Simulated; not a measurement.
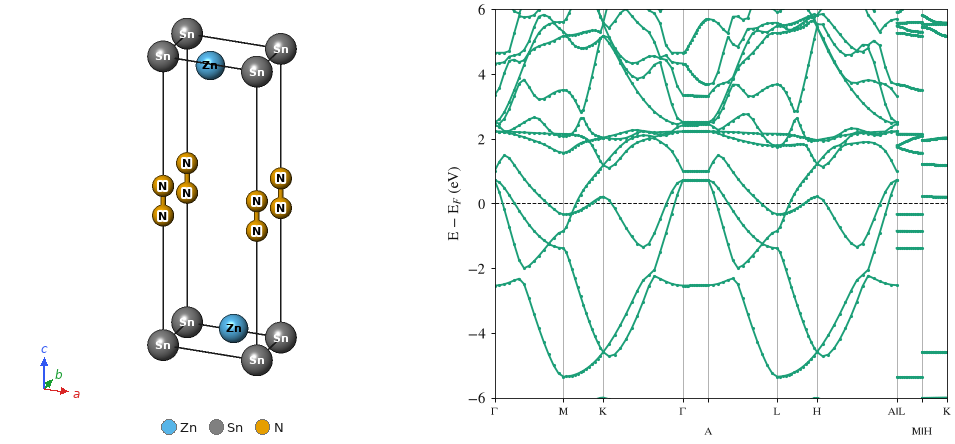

Band structure, beside the structure. Energies are counted from the Fermi level.

System: Zn2SnN2, space group P-3m1, 5 atoms in the cell; a = 4.56 Å, b = 4.56 Å, c = 10.76 Å, α = 90.00°, β = 90.00°, γ = 120.00°.

Method: DFT PBE, scalar-relativistic, plane waves, PAW, no spin polarisation, 12×12×4 k mesh, 420 eV cutoff, Gaussian smearing of 0.1 eV.

### Does this material conduct, going by its bands?

A metal: 3 bands cross the Fermi level along this path.

### On which lines of the path do bands cross the Fermi level?

Bands cross the Fermi level on Γ–M, M–K, K–Γ, A–L, L–H and H–A, and not on Γ–A, L–M and H–K.

### By band count a gap could open at this filling. What closes it?

The last band that the electron count would fill rises to 0.72 eV above the Fermi level at Γ, leaving holes there, and the next band dips to 0.34 eV below it at M, holding electrons: an overlap of 1.06 eV.

### Which levels at K lie nearest to the Fermi level?

At K the nearest levels lie 4.59 eV below and 0.21 eV above the Fermi level.

The structure is an invented one, so it need not be a known or stable phase.

Run time: the PBE single point behind this (5 atoms in its input) needed 3.3 min (wall time) on one thread of Intel Xeon at 2.5 GHz (Skylake/Cascade Lake), with a peak memory of 0.85 GiB. Command: `dft run input.yaml --threads 1 --pin off --max-ram 2560MiB --backend cpu --events-out ev --progress --plain --runs-dir out`. The host was shared with other jobs. The program was a development build.
